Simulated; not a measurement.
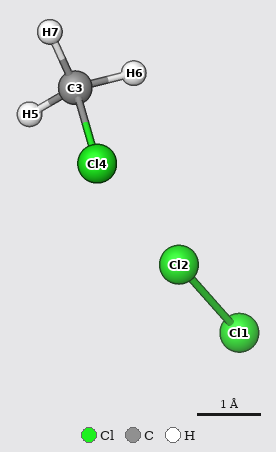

This is the input geometry for a relaxation of CH₃Cl₃. A ball-and-stick model, seen from a free direction.

All numbers below come from RKS PBE0-D4/def2-TZVP.

Input
```yaml
crystal:
  periodic: [false, false, false]
  atoms:
    - {symbol: Cl, position_ang: [0.413405, -0.074628, -3.931332]}
    - {symbol: Cl, position_ang: [-0.498592, 0.053677, -2.037200]}
    - {symbol: C, position_ang: [0.156129, -0.011356, 1.252042]}
    - {symbol: Cl, position_ang: [-1.494040, 0.175834, 0.567366]}
    - {symbol: H, position_ang: [0.731488, 0.906002, 1.035009]}
    - {symbol: H, position_ang: [0.631857, -0.884840, 0.772164]}
    - {symbol: H, position_ang: [0.059852, -0.164689, 2.341951]}
basis:
  gaussian: {orbitals: def2-TZVP}
hamiltonian: {xc: pbe0, dispersion: d4}
relax: {f_tol: 0.005, max_steps: 200}
```

Run as
```bash
dft run in.yaml --threads 4 --pin off --events-out ev --progress --plain --max-ram 9574MiB
```

Q: Where does the relaxation end?

A: Over 15 geometry steps the energy falls by 11.7 kJ/mol. Largest force component: 1.4 eV/Å at the start, 0.0036 eV/Å at the end. The forces were under the threshold at step 5 (counted from 0), but the run went on from there. The largest moves after the best rigid fit, 0.16 Å, are those of Cl2 and H6. Largest moves by element: Cl 0.16 Å, H 0.16 Å, C 0.04 Å. Some distances before and after: Cl2–Cl4 2.791 → 3.047 Å, Cl1–Cl2 2.106 → 1.996 Å, C3–Cl4 1.796 → 1.776 Å, C3–H5 1.104 → 1.087 Å. Cost: 35 s on 4 threads of Arm Neoverse V1 (shared host).

History of the run:

| step | E − E(0), kJ/mol | largest force component, eV/Å |
| --- | --- | --- |
| 0 | 0.00 | 1.3937 |
| 1 | -9.62 | 0.5510 |
| 2 | -11.14 | 0.2938 |
| 3 | -11.62 | 0.1113 |
| 4 | -11.65 | 0.0549 |
| 5 | -11.66 | 0.0029 |
| 6 | -11.66 | 0.0073 |
| 7 | -11.67 | 0.0134 |
| 8 | -11.67 | 0.0147 |
| 9 | -11.67 | 0.0174 |
| 10 | -11.67 | 0.0231 |
| 11 | -11.67 | 0.0230 |
| 12 | -11.68 | 0.0172 |
| 13 | -11.68 | 0.0063 |
| 14 | -11.68 | 0.0027 |
| 15 | -11.68 | 0.0036 |

Final geometry:

```xyz
7

Cl    0.4198    0.0031   -3.9828
Cl   -0.4597    0.0592   -2.1921
C     0.1479   -0.0245    1.2873
Cl   -1.5102    0.1178    0.6680
H     0.7190    0.8323    0.9386
H     0.5780   -0.9478    0.9074
H     0.1053   -0.0402    2.3736
```

After the run, drawn alike:

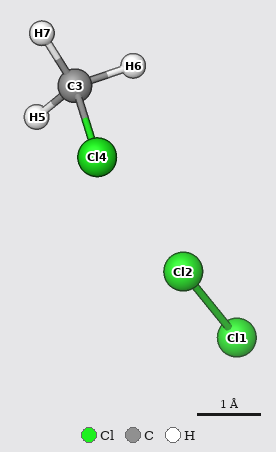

Limits of the set-up: the start holds two separate molecules, 2.8 Å apart at their closest, whose relative position is a soft coordinate.
